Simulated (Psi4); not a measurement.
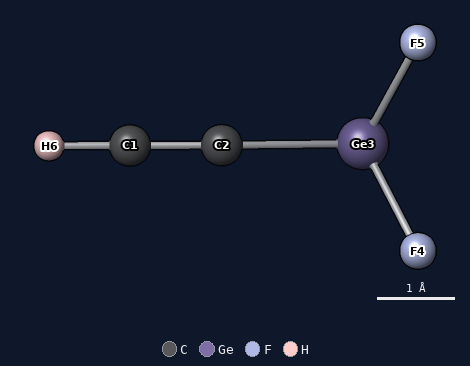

Fig. 1: The input geometry (ball-and-stick view, seen on its broad side; atoms are numbered from 1 in the order of the input). Sticks mark near contacts.

**C2HF2Ge: single-point calculation**

C2HF2Ge, multiplicity 2, computed with r2SCAN/cc-pVTZ, UKS (Psi4 1.11).

The geometry comes from this level: PBE0-D4/def2-TZVP.

The input (input.in):
```
memory 1600 MB

molecule molecule1 {
  0 2
  C     -0.190100     0.518400     1.692900
  C     -0.131400     0.204200     0.530300
  Ge    -0.289600    -0.139700    -1.323100
  F     -0.276600    -1.850600    -1.565100
  F      1.142900     0.424100    -2.108200
  H     -0.213200     0.779700     2.727000
  symmetry c1
}

set basis cc-pVTZ
set reference uks
set scf_type df
set guess sad

result = energy("r2scan")
print_variables()
```

Machine: 1 thread of AMD EPYC (Zen 3), 16 GiB of memory available, shared host.

Command:
```bash
psi4 input.in input.out -n 1
```

Output:
```
Psi4 1.11 release

   => Loading Basis Set <=

    Name: CC-PVTZ
    Role: ORBITAL
    Keyword: BASIS

         ---------------------------------------------------------
                                   SCF
                              UKS Reference
                        1 Threads,   1525 MiB Core
         ---------------------------------------------------------

  ==> Geometry <==

    Molecular point group: c1
    Full point group: C1

    Geometry (in Angstrom), charge = 0, multiplicity = 2:

       Center              X                  Y                   Z               Mass
    ------------   -----------------  -----------------  -----------------  -----------------
         C           -0.124209392709     0.722678577189     2.701951592681    12.000000000000
         C           -0.065509392709     0.408478577189     1.539351592681    12.000000000000
         GE          -0.223709392709     0.064578577189    -0.314048407319    73.921177761000
         F           -0.210709392709    -1.646321422811    -0.556048407319    18.998403162730
         F            1.208790607291     0.628378577189    -1.099148407319    18.998403162730
         H           -0.147309392709     0.983978577189     3.736051592681     1.007825032230

  Running in c1 symmetry.

  Rotational constants: A =      0.19486  B =      0.08590  C =      0.06692 [cm^-1]
  Rotational constants: A =   5841.62334  B =   2575.28788  C =   2006.14009 [MHz]
  Nuclear repulsion =  338.439495053189944

  Charge       = 0
  Multiplicity = 2
  Electrons    = 63
  Nalpha       = 32
  Nbeta        = 31

  ==> Algorithm <==

  SCF Algorithm Type is DF.
  DIIS enabled.
  MOM disabled.
  Fractional occupation disabled.
  Guess Type is SAD.
  Energy threshold   = 1.00e-06
  Density threshold  = 1.00e-06
  Integral threshold = 1.00e-12

  ==> Primary Basis <==

  Basis Set: CC-PVTZ
    Blend: CC-PVTZ
    Number of shells: 61
    Number of basis functions: 177
    Number of Cartesian functions: 204
    Spherical Harmonics?: true
    Max angular momentum: 3

  ==> DFT Potential <==

   => LibXC <=

    Version 7.1.2

   => Composite Functional: R2SCAN <=

    r2SCAN Meta-GGA XC Functional  (0.1021/acs.jpclett.0c02405)

    Deriv               =              1
    GGA                 =           TRUE
    Meta                =           TRUE

    Exchange Hybrid     =          FALSE
    MP2 Hybrid          =          FALSE

   => Exchange Functionals <=

    1.0000   XC_MGGA_X_R2SCAN

   => Correlation Functionals <=

    1.0000   XC_MGGA_C_R2SCAN

   => LibXC Density Thresholds  <==

    XC_MGGA_C_R2SCAN:  1.00E-15
    XC_MGGA_X_R2SCAN:  1.00E-11

   => Molecular Quadrature <=

    Radial Scheme          =       TREUTLER
    Pruning Scheme         =           NONE
    Nuclear Scheme         =       TREUTLER

    Blocking Scheme        =         OCTREE
    BS radius alpha        =              1
    Pruning alpha          =              1
    Radial Points          =             75
    Spherical Points       =            302
    Total Points           =         130456
    Total Blocks           =           1048
    Max Points             =            256
    Max Functions          =            168
    Weights Tolerance      =       1.00E-15

   => Loading Basis Set <=

    Name: (CC-PVTZ AUX)
    Role: JKFIT
    Keyword: DF_BASIS_SCF

  ==> Integral Setup <==

  DFHelper Memory: AOs need 0.129 GiB; user supplied 0.129 GiB.
  SCF_SUBTYPE=INCORE selected. In-core MEM_DF algorithm will be used.
  Using in-core AOs.

  ==> MemDFJK: Density-Fitted J/K Matrices <==

    J tasked:                   Yes
    K tasked:                    No
    wK tasked:                   No
    Memory [MiB]:               132
    Algorithm:                 Core
    Schwarz Cutoff:           1E-12
    Mask sparsity (%):       6.7541
    Fitting Condition:        1E-10

   => Auxiliary Basis Set <=

  Basis Set: (CC-PVTZ AUX)
    Blend: CC-PVTZ-JKFIT
    Number of shells: 161
    Number of basis functions: 553
    Number of Cartesian functions: 688
    Spherical Harmonics?: true
    Max angular momentum: 4

  Cached 50.0% of DFT collocation blocks in 0.598 [GiB].

  Minimum eigenvalue in the overlap matrix is 9.9139050541E-05.
  Reciprocal condition number of the overlap matrix is 1.8935209366E-05.
    Using symmetric orthogonalization.

  ==> Pre-Iterations <==

  SCF Guess: Superposition of Atomic Densities via on-the-fly atomic UHF (no occupation information).

   -------------------------
    Irrep   Nso     Nmo
   -------------------------
     A        177     177
   -------------------------
    Total     177     177
   -------------------------

  ==> Iterations <==

                           Total Energy        Delta E     RMS |[F,P]|

   @DF-UKS iter SAD: -2349.82205006718914   -2.34982e+03   0.00000e+00
   @DF-UKS iter   1: -2352.31931957456072   -2.49727e+00   1.21107e-02 DIIS/ADIIS
   @DF-UKS iter   2: -2351.21344963821093    1.10587e+00   2.03158e-02 DIIS/ADIIS
   @DF-UKS iter   3: -2353.45922057328153   -2.24577e+00   1.50832e-03 DIIS/ADIIS
   @DF-UKS iter   4: -2353.42690920622999    3.23114e-02   2.04130e-03 DIIS/ADIIS
   @DF-UKS iter   5: -2353.47648879457893   -4.95796e-02   6.66756e-04 DIIS/ADIIS
   @DF-UKS iter   6: -2353.48346128543290   -6.97249e-03   1.34153e-04 DIIS/ADIIS
   @DF-UKS iter   7: -2353.48365878127697   -1.97496e-04   4.43951e-05 DIIS
   @DF-UKS iter   8: -2353.48368616468179   -2.73834e-05   1.32321e-05 DIIS
   @DF-UKS iter   9: -2353.48368963993516   -3.47525e-06   3.03549e-06 DIIS
   @DF-UKS iter  10: -2353.48368995144574   -3.11511e-07   1.13029e-06 DIIS
   @DF-UKS iter  11: -2353.48369002568961   -7.42439e-08   5.38039e-07 DIIS
  Energy and wave function converged.

  ==> Post-Iterations <==

   Electrons on quadrature grid:
      Nalpha   =   32.0000373579 ; deviation = 3.736e-05
      Nbeta    =   31.0000360633 ; deviation = 3.606e-05
      Ntotal   =   63.0000734212 ; deviation = 7.342e-05

   @Spin Contamination Metric:   3.280742674E-03
   @S^2 Expected:                7.500000000E-01
   @S^2 Observed:                7.532807427E-01
   @S   Expected:                5.000000000E-01
   @S   Observed:                5.000000000E-01

    Orbital Energies [Eh]
    ---------------------

    Alpha Occupied:

       1A   -398.223205     2A    -49.660524     3A    -44.151508
       4A    -44.150334     5A    -44.150006     6A    -24.483673
       7A    -24.483629     8A    -10.079201     9A    -10.068997
      10A     -6.230247    11A     -4.382210    12A     -4.380874
      13A     -4.378955    14A     -1.218740    15A     -1.208060
      16A     -1.194751    17A     -1.192915    18A     -1.192441
      19A     -1.127785    20A     -1.102571    21A     -0.750028
      22A     -0.577968    23A     -0.522885    24A     -0.441673
      25A     -0.438214    26A     -0.403964    27A     -0.377947
      28A     -0.375990    29A     -0.368316    30A     -0.307374
      31A     -0.301235    32A     -0.247086

    Alpha Virtual:

      33A     -0.063640    34A     -0.054352    35A      0.045572
      36A      0.047636    37A      0.056188    38A      0.088403
      39A      0.108311    40A      0.169898    41A      0.210950
      42A      0.221483    43A      0.245280    44A      0.275953
      45A      0.292089    46A      0.299813    47A      0.349969
      48A      0.376475    49A      0.402483    50A      0.430198
      51A      0.453817    52A      0.465055    53A      0.481256
      54A      0.501199    55A      0.579764    56A      0.592547
      57A      0.641527    58A      0.730904    59A      0.744362
      60A      0.749906    61A      0.792514    62A      0.807509
      63A      0.823194    64A      0.836732    65A      0.870483
      66A      0.875574    67A      0.896905    68A      0.933104
      69A      0.935514    70A      0.984662    71A      0.995850
      72A      1.069287    73A      1.098643    74A      1.104164
      75A      1.136820    76A      1.142461    77A      1.177483
      78A      1.188808    79A      1.223766    80A      1.263510
      81A      1.308083    82A      1.326039    83A      1.376820
      84A      1.381541    85A      1.443289    86A      1.448148
      87A      1.509469    88A      1.542507    89A      1.672635
      90A      1.698321    91A      1.912522    92A      1.926275
      93A      1.976548    94A      2.013119    95A      2.028288
      96A      2.041160    97A      2.096097    98A      2.121757
      99A      2.143558   100A      2.318223   101A      2.351538
     102A      2.359582   103A      2.402210   104A      2.412132
     105A      2.465298   106A      2.492588   107A      2.511333
     108A      2.556078   109A      2.563631   110A      2.570884
     111A      2.616893   112A      2.786527   113A      2.851273
     114A      2.864021   115A      2.917275   116A      2.950003
     117A      2.959372   118A      2.980016   119A      3.002667
     120A      3.017937   121A      3.060447   122A      3.093375
     123A      3.112879   124A      3.139554   125A      3.140187
     126A      3.365645   127A      3.373766   128A      3.440529
     129A      3.457835   130A      3.592339   131A      3.759328
     132A      4.027147   133A      4.031841   134A      4.120213
     135A      4.125160   136A      4.507156   137A      4.573405
     138A      4.634404   139A      4.673823   140A      4.677319
     141A      4.712457   142A      4.821087   143A      4.850232
     144A      5.007026   145A      5.053229   146A      5.526705
     147A      5.816269   148A      5.825910   149A      6.119363
     150A      6.947578   151A      6.954427   152A      6.962053
     153A      6.966386   154A      6.967214   155A      6.970221
     156A      6.971557   157A      6.984499   158A      6.998390
     159A      7.001982   160A      7.002060   161A      7.019035
     162A      7.038341   163A      7.044971   164A      7.806072
     165A      8.331407   166A      8.342689   167A      8.363537
     168A      8.392142   169A      8.570068   170A      8.572793
     171A      8.609132   172A      8.622804   173A      8.735018
     174A      8.766064   175A     11.176484   176A     11.242462
     177A     15.878429

    Beta Occupied:

       1A   -398.221812     2A    -49.660577     3A    -44.150312
       4A    -44.149994     5A    -44.149553     6A    -24.479931
       7A    -24.479888     8A    -10.077894     9A    -10.066467
      10A     -6.228871    11A     -4.379932    12A     -4.379172
      13A     -4.377854    14A     -1.215610    15A     -1.204213
      16A     -1.189743    17A     -1.189515    18A     -1.189281
      19A     -1.120845    20A     -1.096054    21A     -0.745868
      22A     -0.566630    23A     -0.515549    24A     -0.432154
      25A     -0.428728    26A     -0.392444    27A     -0.371157
      28A     -0.371127    29A     -0.365513    30A     -0.299954
      31A     -0.298833

    Beta Virtual:

      32A     -0.168380    33A     -0.054211    34A     -0.042295
      35A      0.060637    36A      0.068656    37A      0.070912
      38A      0.094666    39A      0.117543    40A      0.183417
      41A      0.217472    42A      0.233349    43A      0.249215
      44A      0.291314    45A      0.297644    46A      0.309693
      47A      0.356052    48A      0.388848    49A      0.410608
      50A      0.435961    51A      0.458997    52A      0.470653
      53A      0.482235    54A      0.510241    55A      0.584719
      56A      0.596894    57A      0.646087    58A      0.739015
      59A      0.752649    60A      0.757061    61A      0.793266
      62A      0.814605    63A      0.829595    64A      0.848342
      65A      0.875246    66A      0.878179    67A      0.903571
      68A      0.940033    69A      0.945822    70A      0.992540
      71A      1.002984    72A      1.073416    73A      1.113328
      74A      1.120542    75A      1.141782    76A      1.162671
      77A      1.192389    78A      1.195441    79A      1.241322
      80A      1.276029    81A      1.316896    82A      1.331075
      83A      1.381667    84A      1.392081    85A      1.450539
      86A      1.459598    87A      1.521092    88A      1.548129
      89A      1.677585    90A      1.709074    91A      1.916720
      92A      1.933174    93A      1.981458    94A      2.018336
      95A      2.034596    96A      2.045737    97A      2.101434
      98A      2.130329    99A      2.149944   100A      2.324897
     101A      2.362659   102A      2.369337   103A      2.413440
     104A      2.421753   105A      2.472253   106A      2.499938
     107A      2.518187   108A      2.560901   109A      2.569063
     110A      2.579610   111A      2.625564   112A      2.792687
     113A      2.858209   114A      2.868146   115A      2.924183
     116A      2.955757   117A      2.964733   118A      2.986971
     119A      3.010141   120A      3.026177   121A      3.068523
     122A      3.098999   123A      3.121394   124A      3.150283
     125A      3.151779   126A      3.371601   127A      3.380490
     128A      3.456083   129A      3.472757   130A      3.600433
     131A      3.765893   132A      4.028201   133A      4.032529
     134A      4.124103   135A      4.129274   136A      4.514712
     137A      4.580595   138A      4.647898   139A      4.678893
     140A      4.683210   141A      4.722837   142A      4.825841
     143A      4.856934   144A      5.020917   145A      5.064200
     146A      5.532023   147A      5.821455   148A      5.829785
     149A      6.122416   150A      6.957826   151A      6.961198
     152A      6.971314   153A      6.974388   154A      6.975636
     155A      6.976915   156A      6.977008   157A      6.996591
     158A      7.006014   159A      7.015137   160A      7.018243
     161A      7.033492   162A      7.047512   163A      7.055836
     164A      7.806328   165A      8.340900   166A      8.349447
     167A      8.372286   168A      8.402073   169A      8.584426
     170A      8.587299   171A      8.623120   172A      8.633483
     173A      8.751965   174A      8.782576   175A     11.183542
     176A     11.250007   177A     15.882436

    Final Occupation by Irrep:
              A
    DOCC [    31 ]
    SOCC [     1 ]
    NA   [    32 ]
    NB   [    31 ]

  @DF-UKS Final Energy: -2353.48369002568961

   => Energetics <=

    Nuclear Repulsion Energy =            338.4394950531899440
    One-Electron Energy =               -3950.2901163361311774
    Two-Electron Energy =                1369.4582306570807759
    DFT Exchange-Correlation Energy =    -111.0912993998290830
    Empirical Dispersion Energy =           0.0000000000000000
    VV10 Nonlocal Energy =                  0.0000000000000000
    Total Energy =                      -2353.4836900256896115

  UHF NO Occupations:
  HONO-2 :   30  A 1.9998280
  HONO-1 :   31  A 1.9990978
  HONO-0 :   32  A 1.0000000
  LUNO+0 :   33  A 0.0009022
  LUNO+1 :   34  A 0.0001720
  LUNO+2 :   35  A 0.0001663
  LUNO+3 :   36  A 0.0001266

Computation Completed

Properties will be evaluated at   0.000000,   0.000000,   0.000000 [a0]

Properties computed using the SCF density matrix

 Multipole Moments:

 ------------------------------------------------------------------------------------
     Multipole            Electronic (a.u.)      Nuclear  (a.u.)        Total (a.u.)
 ------------------------------------------------------------------------------------

 L = 1.  Multiply by 2.5417464519 to convert [e a0] to [Debye]
 Dipole X            :         -1.6261814            1.0174442           -0.6087372
 Dipole Y            :         -0.7068221            1.2773611            0.5705389
 Dipole Z            :         -7.2082470            8.0078096            0.7995626
 Magnitude           :                                                    1.1555847

 ------------------------------------------------------------------------------------

	total time  =         41 seconds =       0.68 minutes

  Variable Map:
  ----------------------------------------------------------------------------
  "CURRENT ENERGY"              =>   -2353.483690025690
  "CURRENT REFERENCE ENERGY"    =>   -2353.483690025690
  "DD SOLVATION ENERGY"         =>       0.000000000000
  "DFT FUNCTIONAL TOTAL ENERGY" =>   -2353.483690025690
  "DFT TOTAL ENERGY"            =>   -2353.483690025690
  "DFT VV10 ENERGY"             =>       0.000000000000
  "DFT XC ENERGY"               =>    -111.091299399829
  "GRID ELECTRONS ALPHA"        =>      32.000037357898
  "GRID ELECTRONS BETA"         =>      31.000036063269
  "GRID ELECTRONS TOTAL"        =>      63.000073421167
  "NUCLEAR REPULSION ENERGY"    =>     338.439495053190
  "ONE-ELECTRON ENERGY"         =>   -3950.290116336131
  "PCM POLARIZATION ENERGY"     =>       0.000000000000
  "PE ENERGY"                   =>       0.000000000000
  "SCF ITERATION ENERGY"        =>   -2353.483690025690
  "SCF ITERATIONS"              =>      11.000000000000
  "SCF TOTAL ENERGY"            =>   -2353.483690025690
  "TWO-ELECTRON ENERGY"         =>    1369.458230657081
  "XC GRID RADIAL POINTS"       =>      75.000000000000
  "XC GRID SPHERICAL POINTS"    =>     302.000000000000
  "XC GRID TOTAL POINTS"        =>  130456.000000000000

  Array Variable Map:
  ----------------------------------------------------------------------------
  "CURRENT DIPOLE"              =>      -0.608737211074 ... 0.799562613093 1 by 3
  "SCF DIPOLE"                  =>      -0.608737211074 ... 0.799562613093 1 by 3
  "SCF TOTAL ENERGIES"          =>   -2349.822050067189 ... -2353.483690025690 1 by 12

    Psi4 run time: 0:00:41.78
```

Results in brief:

- outcome: converged
- total energy: −2353.483690 hartree
- basis functions: 177
- ⟨S²⟩: 0.753
- dipole moment: 2.94 D
- wall time: 43 s
- peak memory: 1.3 GiB
